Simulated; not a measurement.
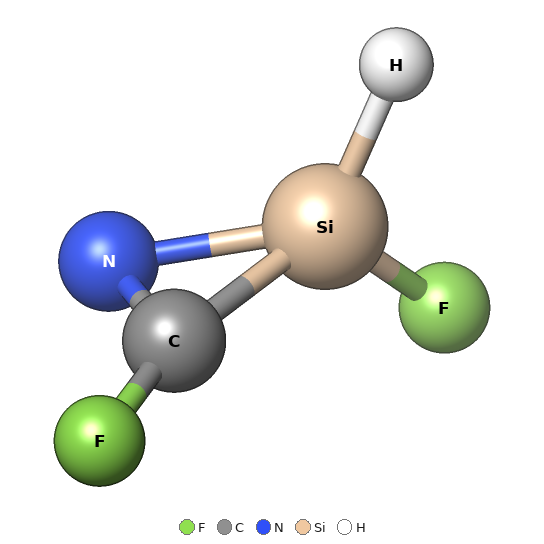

The structure as it stands in the input.

The calculation was set up as follows.

```yaml
crystal:
  periodic: [false, false, false]
  atoms:
    - {symbol: F, position_ang: [1.465742, -1.643887, 0.786242]}
    - {symbol: C, position_ang: [0.546811, -0.816336, 0.353218]}
    - {symbol: N, position_ang: [-0.644301, -1.095940, -0.001736]}
    - {symbol: Si, position_ang: [-0.294483, 0.619113, -0.190424]}
    - {symbol: F, position_ang: [-0.111779, 1.223550, -1.639335]}
    - {symbol: H, position_ang: [-0.919891, 1.649401, 0.645735]}
basis:
  gaussian: {orbitals: "6-31G*"}
hamiltonian: {xc: {name: r2SCAN}, dispersion: d3bj}
md: {timestep: 1 fs, n_steps: 30, ensemble: nvt_nose_hoover, temperature: 300, initial_velocities: maxwell_boltzmann, seed: 311}
```

Command:

```sh
dft run in.yaml --threads 2 --pin off --events-out ev --progress --plain --max-ram 4352MiB
```

What the program printed (its end):

```
mean field -15849.37048327 eV, -582.4536221710 hartree, gradient 2.3e-5 eV, S^2 0.000000; 1 other end points of the search recorded, 0 dependent functions left out
the calculation of the forces begins
reference -15849.37049166 eV, -582.4536224795 hartree; 23, 23 occupied and 58, 58 virtual orbitals, 837 factors
md step    30: t =    30.00 fs  T =   128.1 K  F+E_penalty+E_count = -15849.39813894 eV  E_kin = 0.066237 eV  conserved = -15849.33469302 eV  (50 SCF iters)
Total energy: -15849.39814733 eV, -582.4546388066 hartree
Atom 0 at     1.517809    -1.630033     0.785891 Å, force    -0.511574    -0.146748    -0.101531 eV/Å
Atom 1 at     0.512026    -0.873025     0.354944 Å, force    -0.216760     0.998828    -0.231029 eV/Å
Atom 2 at    -0.710516    -1.147679     0.052343 Å, force     0.518923     0.239799    -0.044846 eV/Å
Atom 3 at    -0.303975     0.617870    -0.186867 Å, force     0.359138     0.226815    -0.921008 eV/Å
Atom 4 at    -0.077600     1.283823    -1.685452 Å, force    -0.319446    -0.889333     1.518486 eV/Å
Atom 5 at    -0.946371     1.681347     0.650379 Å, force     0.169720    -0.429360    -0.220072 eV/Å
Dipole moment:     0.031360     0.375137     0.183213 e Å
```

The calculation finished and met its thresholds.

Timing: the run behind this (6 atoms in its input) needed 58 s of wall time on 2 threads of Arm Neoverse V2. The host was shared with other jobs. The program was a development build.
